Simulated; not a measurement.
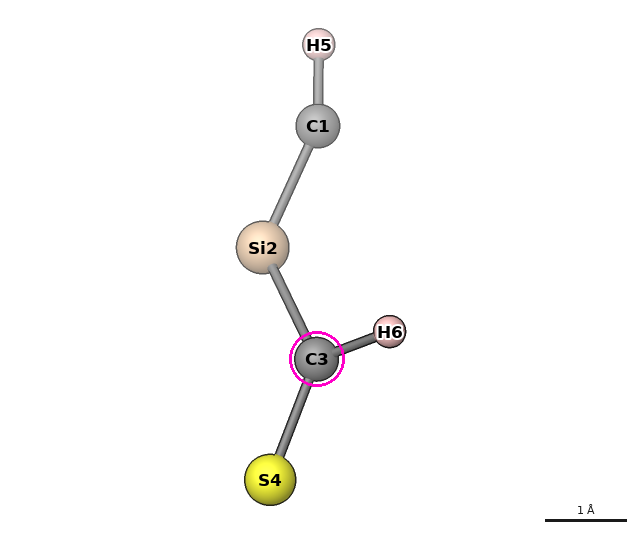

Orthographic view. Atoms fade into the background with distance from the viewer. Computed geometry: PBE-D4/def2-SVP optimisation. No frequency run is at hand to confirm it as a minimum.

Q: Which atoms are bonded to the circled atom?

A: The circled atom is C3; it is bonded to Si2, S4, H6.

Q: What is the shortest path along bonds from the circled atom to H5?

A: C3–Si2–C1–H5, 3 bonds; through space the two are 4.26 Å apart.

Q: Which two atoms are farthest apart in space?

A: S4 and H5, 5.77 Å.

The calculation behind this (6 atoms in its input) took 13 s on 2 threads of Arm Neoverse V2. The host was shared with other jobs. The program was a development build.
